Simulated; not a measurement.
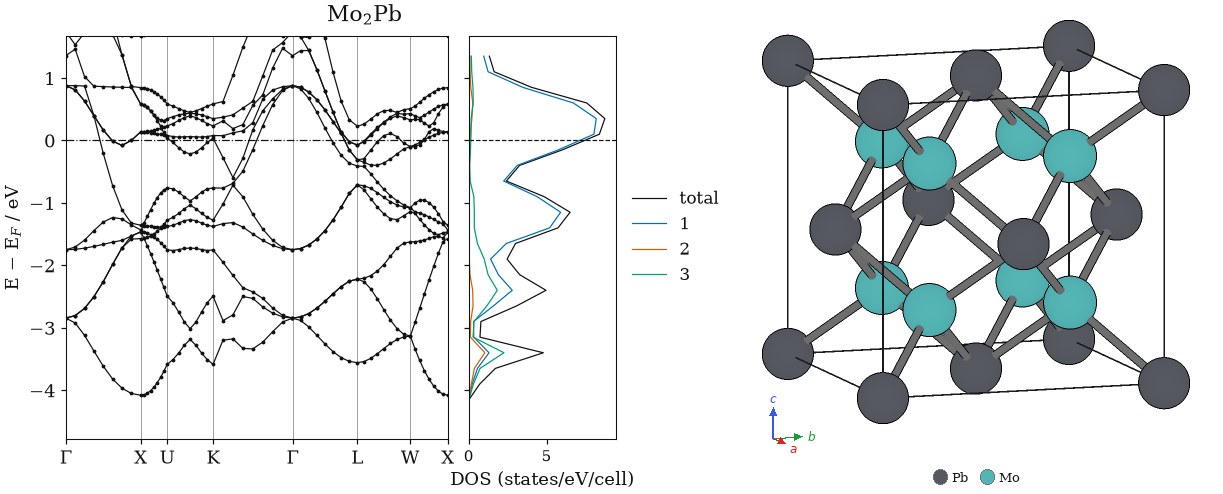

Band structure and density of states, beside the structure. Energies are counted from the Fermi level. The path runs straight from each named point to the next. The partial curves are projected on Löwdin-orthogonalised atomic shells.

The material is Mo2Pb, space group Fm-3m, 3 atoms in the cell, a structure borrowed from another compound; a = 4.82 Å, b = 4.82 Å, c = 4.82 Å, α = 60.00°, β = 60.00°, γ = 60.00°.

Level of theory: DFT with PBE, PAW plane waves, no spin polarisation, 9×9×9 k mesh, 420 eV cutoff, Fermi-Dirac smearing of 0.1 eV.

> The numbered curves are projections. Which is which? The candidates: Mo 4d, Mo 5s, Pb 6p.

1 is Mo 4d; 2 is Mo 5s; 3 is Pb 6p.

> Metal, semiconductor or insulator?

A metal: bands cross the Fermi level along this path.

The structure was built from a prototype or by substitution, so it need not be a known phase. The cell is at −16 GPa in this functional. Spin-orbit coupling is left out, which matters for Pb. The run has no spin polarisation, and a density of states this high at the Fermi level may favour a magnetic state.

Timing: the run behind this (3 atoms in its input) took 18 s on one thread (processor not recorded). Command: `dft run input.yaml --threads 1 --pin off --max-ram 2560MiB --backend cpu --events-out ev --progress --plain --runs-dir out`. The program was a development build.
